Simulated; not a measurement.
## Geometry relaxation of Si₅H₁₃Cl (part 2 of 2)

Si₅H₁₃Cl; RKS PBE0-D4/def2-TZVP. The geometry is a transition state displaced along its imaginary mode. The reaction was set up to form Si1–Si4 and Cl2–H3 and to break Si1–Cl2 and H3–Si4 (atoms counted from 1 in the order of the input); sticks are drawn by distance alone.

Geometry of the input (Å):
```
Si -0.6199  1.6185  1.5122
Cl -2.5246  0.0695  2.0660
H  -0.7645  0.1083  0.8896
Si 0.1285  -0.3116  -0.2889
Si -0.2490  1.0017  -2.1773
Si 2.3421  -0.3928  0.5027
Si -1.0071  -2.3477  -0.3406
H  0.6838  2.0733  0.7985
H  -1.6156  2.5770  1.0267
H  -0.2088  1.4329  2.8988
H  0.2434  2.3874  -1.9650
H  -1.7017  1.0011  -2.4660
H  0.4961  0.3656  -3.2953
H  3.1151  0.7496  -0.0574
H  2.3530  -0.3579  1.9811
H  2.9428  -1.6732  0.0363
H  -2.4240  -2.1121  -0.7046
H  -0.8519  -3.0166  0.9774
H  -0.3376  -3.1730  -1.3943
```

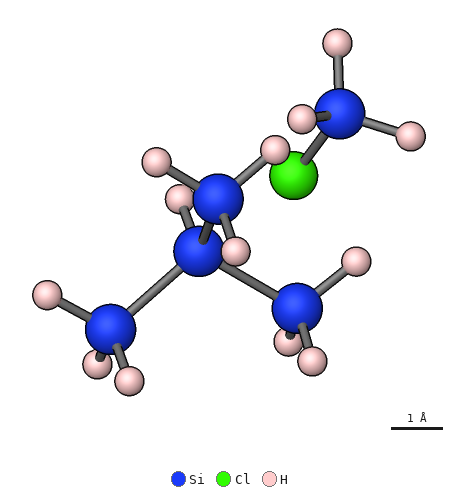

Figure 1. The geometry at step 49 of the log (ball-and-stick view, seen at a tilt).

The program's output, continued
```
relax step  43: F+E_penalty+E_count = -52104.51229215 eV  Δ(F+E_penalty+E_count) = -3.046e-4 eV  max|allowed force component| = 3.701e-2 eV/Å  Δτ_max = 0.0334 Å  (28 SCF iters, accepted)
relax step  44: F+E_penalty+E_count = -52104.51254666 eV  Δ(F+E_penalty+E_count) = -2.545e-4 eV  max|allowed force component| = 2.985e-2 eV/Å  Δτ_max = 0.0458 Å  (28 SCF iters, accepted)
relax step  45: F+E_penalty+E_count = -52104.51264775 eV  Δ(F+E_penalty+E_count) = -1.011e-4 eV  max|allowed force component| = 1.318e-2 eV/Å  Δτ_max = 0.0090 Å  (23 SCF iters, accepted)
relax step  46: F+E_penalty+E_count = -52104.51273104 eV  Δ(F+E_penalty+E_count) = -8.329e-5 eV  max|allowed force component| = 1.180e-3 eV/Å  Δτ_max = 0.0088 Å  (24 SCF iters, accepted)
relax step  47: F+E_penalty+E_count = -52104.51277721 eV  Δ(F+E_penalty+E_count) = -4.616e-5 eV  max|allowed force component| = 8.211e-3 eV/Å  Δτ_max = 0.0174 Å  (28 SCF iters, accepted)
relax step  48: F+E_penalty+E_count = -52104.51279724 eV  Δ(F+E_penalty+E_count) = -2.003e-5 eV  max|allowed force component| = 8.499e-3 eV/Å  Δτ_max = 0.0173 Å  (28 SCF iters, accepted)
the calculation of the forces begins
reference -52104.00353598 eV, -1914.7868125853 hartree; 50, 50 occupied and 250, 250 virtual orbitals, 2180 factors
relax step  49: F+E_penalty+E_count = -52104.51280633 eV  Δ(F+E_penalty+E_count) = -9.083e-6 eV  max|allowed force component| = 4.798e-3 eV/Å  Δτ_max = 0.0083 Å  (23 SCF iters, accepted)
2180 factors; their error is unknown
mean field evaluation 352: about -52104.0035 eV, gradient 1.5e-5 eV
mean field -52104.00348280 eV, -1914.7868106309 hartree, gradient 1.5e-5 eV, S^2 0.000000; 1 other end points of the search recorded, 0 dependent functions left out
the calculation of the forces begins
reference -52104.00353598 eV, -1914.7868125853 hartree; 50, 50 occupied and 250, 250 virtual orbitals, 2180 factors
Total energy: -52104.51285951 eV, -1914.8055298796 hartree
Atom 0 at    -0.820426     2.891746     1.904067 Å, force     0.000568    -0.004798    -0.003648 eV/Å
Atom 1 at    -2.592335     2.048757     1.291139 Å, force     0.001604     0.001123     0.000604 eV/Å
Atom 2 at    -0.827005    -0.747081     1.163278 Å, force    -0.000577     0.000704     0.000344 eV/Å
Atom 3 at    -0.038336    -0.923420    -0.089243 Å, force     0.001375     0.001890    -0.000157 eV/Å
Atom 4 at    -0.584403     0.735800    -1.642653 Å, force    -0.003132    -0.003128     0.001797 eV/Å
Atom 5 at     2.243002    -0.790562     0.401439 Å, force    -0.000675    -0.001326     0.000877 eV/Å
Atom 6 at    -0.507480    -3.020278    -1.009418 Å, force     0.001256    -0.001201    -0.000466 eV/Å
Atom 7 at     0.241393     1.862848     1.822497 Å, force    -0.001915     0.002007     0.000119 eV/Å
Atom 8 at    -0.508837     4.032256     1.013751 Å, force     0.000126     0.000482    -0.000332 eV/Å
Atom 9 at    -0.988175     3.352031     3.301279 Å, force     0.000233     0.001077     0.002977 eV/Å
Atom 10 at    -0.217781     2.087908    -1.139833 Å, force     0.000506     0.002186     0.001148 eV/Å
Atom 11 at    -2.033096     0.717415    -1.972478 Å, force    -0.001260     0.000470    -0.001200 eV/Å
Atom 12 at     0.193009     0.481835    -2.886697 Å, force     0.001507    -0.000540    -0.001796 eV/Å
Atom 13 at     2.589871     0.544521     0.960510 Å, force    -0.000603    -0.000245     0.000040 eV/Å
Atom 14 at     2.635973    -1.833677     1.387035 Å, force     0.000833    -0.000399     0.000323 eV/Å
Atom 15 at     3.027695    -0.996704    -0.845899 Å, force     0.000223     0.000147    -0.000345 eV/Å
Atom 16 at    -1.951175    -3.137146    -1.349242 Å, force     0.000393     0.000231     0.000145 eV/Å
Atom 17 at    -0.151285    -4.106153    -0.056474 Å, force    -0.000263     0.001426    -0.000779 eV/Å
Atom 18 at     0.289391    -3.200097    -2.253059 Å, force    -0.000200    -0.000104     0.000348 eV/Å
Dipole moment:     0.156765     0.123489     0.116106 e Å
```

Trajectory as extended XYZ (Å, eV, eV/Å), 6 of the 49 frames kept, from step=1 to step=49
```
19
Properties=species:S:1:pos:R:3:forces:R:3 step=1 energy=-52102.47352
Si   -0.6199    1.6185    1.5122   -0.2202  -0.3401  -0.0414
Cl   -2.5246    0.0695    2.0660    0.3381   0.5120  -0.0465
H    -0.7645    0.1083    0.8896   -0.0715   0.0444   0.0301
Si    0.1285   -0.3116   -0.2889    0.6052  -0.2172  -0.3013
Si   -0.2490    1.0017   -2.1773    0.0229   0.0851   0.0265
Si    2.3421   -0.3928    0.5027   -0.0225  -0.0321  -0.2979
Si   -1.0071   -2.3477   -0.3406    0.0866  -0.2109  -0.0870
H     0.6838    2.0733    0.7985   -0.5291  -0.2416   0.2689
H    -1.6156    2.5770    1.0267   -0.0924   0.1963   0.0019
H    -0.2088    1.4329    2.8988    0.1418   0.1816   0.3013
H     0.2434    2.3874   -1.9650   -0.0067  -0.0312  -0.0137
H    -1.7017    1.0011   -2.4660   -0.0490   0.0151  -0.0471
H     0.4961    0.3656   -3.2953   -0.0121  -0.0033  -0.0015
H     3.1151    0.7496   -0.0574   -0.0287  -0.0568   0.0566
H     2.3530   -0.3579    1.9811   -0.0387   0.0340   0.1004
H     2.9428   -1.6732    0.0363    0.0069   0.0445   0.0173
H    -2.4240   -2.1121   -0.7046    0.0081  -0.0299   0.0235
H    -0.8519   -3.0166    0.9774   -0.0517   0.0277  -0.0629
H    -0.3376   -3.1730   -1.3943   -0.0868   0.0223   0.0728
19
Properties=species:S:1:pos:R:3:forces:R:3 step=11 energy=-52104.40423
Si   -1.0622    2.6740    2.3854   -0.1353  -0.0615   0.0803
Cl   -2.5360    1.2364    2.4662    0.0725   0.0863  -0.0050
H    -0.7296   -0.1169    0.6907    0.0963  -0.0500  -0.0801
Si    0.0816   -0.7172   -0.4133    0.0166  -0.1196  -0.0802
Si   -0.1741    0.6720   -2.2782   -0.0774   0.0356   0.0419
Si    2.3422   -0.7152    0.2208   -0.0361   0.0367   0.1461
Si   -0.7438   -2.8821   -0.7717    0.0312  -0.0632  -0.0820
H    -0.0250    2.2418    1.4263    0.0337  -0.0159  -0.0503
H    -1.6829    3.9438    1.9496    0.0044   0.0232  -0.0187
H    -0.4852    2.8149    3.7404    0.0174   0.0093   0.0139
H     0.3179    2.0283   -1.9080   -0.0034   0.0052  -0.0308
H    -1.6122    0.7767   -2.6500    0.0214   0.0020  -0.0221
H     0.5927    0.2019   -3.4651    0.0027  -0.0404   0.0655
H     2.9940    0.5406   -0.2453    0.0017  -0.0195   0.0042
H     2.4153   -0.7525    1.7102    0.0487  -0.0231  -0.0574
H     3.1096   -1.8718   -0.3232   -0.0925   0.0390  -0.0170
H    -2.1892   -2.8079   -1.1412    0.1042  -0.0242   0.0075
H    -0.6174   -3.6894    0.4787    0.0065   0.0447  -0.0947
H     0.0045   -3.5775   -1.8723   -0.1126   0.1354   0.1789
19
Properties=species:S:1:pos:R:3:forces:R:3 step=20 energy=-52104.45950
Si   -0.9320    2.8764    2.2991   -0.0144  -0.0028  -0.0279
Cl   -2.5667    1.6400    2.4364    0.0043   0.0009  -0.0037
H    -0.8836   -0.3016    0.7876   -0.0124  -0.0103   0.0087
Si   -0.0200   -0.7886   -0.3246    0.0111   0.0112  -0.0216
Si   -0.2970    0.6048   -2.1817    0.0011  -0.0137   0.0167
Si    2.2172   -0.7258    0.3504   -0.0039  -0.0087  -0.0101
Si   -0.6332   -2.9782   -0.8694    0.0050   0.0103   0.0045
H    -0.0214    2.3434    1.2586   -0.0074   0.0012   0.0102
H    -1.4059    4.2291    1.9285    0.0119   0.0046  -0.0025
H    -0.2558    2.9051    3.6150    0.0143  -0.0019   0.0099
H     0.0603    2.0099   -1.8442   -0.0023  -0.0046   0.0030
H    -1.7025    0.5729   -2.6676   -0.0032   0.0030  -0.0020
H     0.5959    0.1406   -3.2781   -0.0028   0.0062  -0.0012
H     2.6687    0.6791    0.5578   -0.0083  -0.0298   0.0012
H     2.4052   -1.4812    1.6195    0.0098   0.0108  -0.0175
H     3.0638   -1.3462   -0.7068   -0.0047   0.0212   0.0291
H    -2.0643   -3.0328   -1.2733    0.0072  -0.0025  -0.0007
H    -0.4295   -3.8821    0.2950   -0.0003  -0.0029  -0.0073
H     0.2009   -3.4648   -2.0021   -0.0048   0.0079   0.0113
19
Properties=species:S:1:pos:R:3:forces:R:3 step=30 energy=-52104.47839
Si   -0.6701    2.9704    2.0176   -0.0460  -0.0111   0.0066
Cl   -2.5183    2.0578    1.9517    0.1359   0.0541  -0.0076
H    -1.0495   -0.6790    0.9723    0.0217  -0.0053  -0.0420
Si   -0.1347   -0.9067   -0.1860    0.0156   0.0060   0.0409
Si   -0.5916    0.6276   -1.8892   -0.0195   0.0040  -0.0048
Si    2.0830   -0.7290    0.5329    0.0264   0.0084   0.0123
Si   -0.4623   -3.0597   -1.0334   -0.0116  -0.0192  -0.0125
H     0.2667    2.1943    1.1667   -0.0616   0.0487   0.0641
H    -0.8213    4.3546    1.4974    0.0254  -0.0981   0.0484
H    -0.1967    2.9822    3.4277   -0.0535   0.0067  -0.1160
H    -0.3405    2.0285   -1.4568   -0.0028   0.0011   0.0051
H    -2.0113    0.5064   -2.3187    0.0150   0.0062  -0.0024
H     0.2866    0.3341   -3.0556   -0.0112  -0.0035   0.0189
H     2.3618    0.6129    1.1140   -0.0029  -0.0097  -0.0086
H     2.3809   -1.7588    1.5666   -0.0107   0.0092  -0.0147
H     2.9998   -0.9396   -0.6205   -0.0126  -0.0029  -0.0006
H    -1.8485   -3.2116   -1.5538    0.0120  -0.0102   0.0018
H    -0.2279   -4.0871    0.0176   -0.0025   0.0083  -0.0062
H     0.4940   -3.2973   -2.1503   -0.0172   0.0073   0.0172
19
Properties=species:S:1:pos:R:3:forces:R:3 step=39 energy=-52104.50961
Si   -0.7780    2.8810    1.9086    0.0237  -0.0108   0.0642
Cl   -2.5585    2.1123    1.2246    0.0169  -0.0035   0.0136
H    -0.8712   -0.7304    1.1483    0.0027  -0.0068  -0.0163
Si   -0.0653   -0.9103   -0.0939   -0.0017  -0.0014   0.0185
Si   -0.6154    0.7223   -1.6752   -0.0023   0.0046  -0.0141
Si    2.2086   -0.7633    0.4320    0.0048   0.0024  -0.0147
Si   -0.4854   -3.0244   -1.0032    0.0109   0.0105   0.0035
H     0.2970    1.8875    1.6585   -0.0675   0.0543   0.0146
H    -0.5066    4.1397    1.1757    0.0094  -0.0241   0.0179
H    -0.9147    3.1392    3.3660    0.0123  -0.0126  -0.1029
H    -0.1878    2.0782   -1.2289   -0.0162  -0.0239  -0.0086
H    -2.0769    0.7354   -1.9526    0.0347   0.0022   0.0018
H     0.1086    0.4025   -2.9380   -0.0092   0.0116   0.0186
H     2.5547    0.5813    0.9700   -0.0086  -0.0122  -0.0059
H     2.5852   -1.7882    1.4435   -0.0034   0.0030  -0.0069
H     3.0092   -0.9962   -0.8011    0.0028   0.0009   0.0089
H    -1.9142   -3.1662   -1.3932    0.0015   0.0030   0.0037
H    -0.1475   -4.0939   -0.0251   -0.0032   0.0030  -0.0050
H     0.3582   -3.2065   -2.2162   -0.0076  -0.0002   0.0091
19
Properties=species:S:1:pos:R:3:forces:R:3 step=49 energy=-52104.51281
Si   -0.8204    2.8917    1.9041    0.0006  -0.0048  -0.0036
Cl   -2.5923    2.0488    1.2911    0.0016   0.0011   0.0006
H    -0.8270   -0.7471    1.1633   -0.0006   0.0007   0.0003
Si   -0.0383   -0.9234   -0.0892    0.0014   0.0019  -0.0002
Si   -0.5844    0.7358   -1.6427   -0.0031  -0.0031   0.0018
Si    2.2430   -0.7906    0.4014   -0.0007  -0.0013   0.0009
Si   -0.5075   -3.0203   -1.0094    0.0013  -0.0012  -0.0005
H     0.2414    1.8628    1.8225   -0.0019   0.0020   0.0001
H    -0.5088    4.0323    1.0138    0.0001   0.0005  -0.0003
H    -0.9882    3.3520    3.3013    0.0002   0.0011   0.0030
H    -0.2178    2.0879   -1.1398    0.0005   0.0022   0.0011
H    -2.0331    0.7174   -1.9725   -0.0013   0.0005  -0.0012
H     0.1930    0.4818   -2.8867    0.0015  -0.0005  -0.0018
H     2.5899    0.5445    0.9605   -0.0006  -0.0002   0.0000
H     2.6360   -1.8337    1.3870    0.0008  -0.0004   0.0003
H     3.0277   -0.9967   -0.8459    0.0002   0.0001  -0.0003
H    -1.9512   -3.1371   -1.3492    0.0004   0.0002   0.0001
H    -0.1513   -4.1062   -0.0565   -0.0003   0.0014  -0.0008
H     0.2894   -3.2001   -2.2531   -0.0002  -0.0001   0.0003
```

Key numbers

```json
{"quantity": "outcome", "value": "converged"}
{"quantity": "total energy", "value": "−52104.5129 eV"}
{"quantity": "mean-field energy", "value": "−52104.0035 eV"}
{"quantity": "dispersion energy", "value": "−0.5093 eV"}
{"quantity": "SCF solution under orbital rotations", "value": "stable"}
{"quantity": "largest force (length of the vector) at the end", "value": "0.006 eV/Å"}
{"quantity": "dipole moment", "value": "1.11 D"}
{"quantity": "hardware", "value": "4 CPU threads and a GPU, shared host"}
{"quantity": "wall time", "value": "88 s (CPU time 2.3 min)"}
{"quantity": "peak memory", "value": "1 GiB"}
```

Hardware: one NVIDIA H100 GPU, with 4 threads of AMD EPYC 7R13. The machine and GPU were shared, and the program was a development build.
